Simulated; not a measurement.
# States layer by layer in Mg/Co(0001)

The density of states of Mg/Co(0001), projected onto the atoms of each layer (PBE, 6 × 6 k-points in the plane). Symbols along the top name the layers, the dashed line is the Fermi level. The brightest or darkest 1 % of values share one colour.

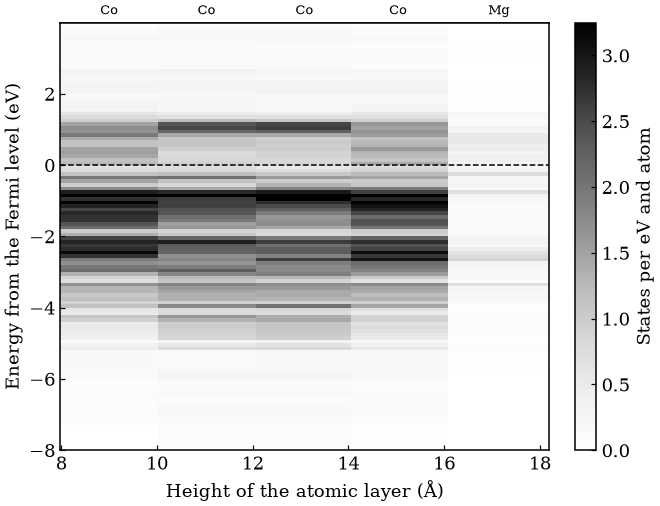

Within 1 eV of the Fermi level the Co layer at 9.0 Å has the most states, 1.64 per eV and atom, and the Mg layer at 17.1 Å (one atom a cell, where full layers have four) the fewest, 0.39. There is one Mg atom to 21.8 Å² of surface. Mg sits on the upper face alone, in fcc hollows; whether it would rather sit elsewhere isn't told here. The lower face is bare.

Values given without a source come from calculations.

The run (relaxation of atoms and DOS, PBE, spin-polarised, MgCo16, 17 atoms, k-mesh 6×6×1, cutoff 420 eV) took 7.7 min on 4 threads of Arm Neoverse V1, shared host.
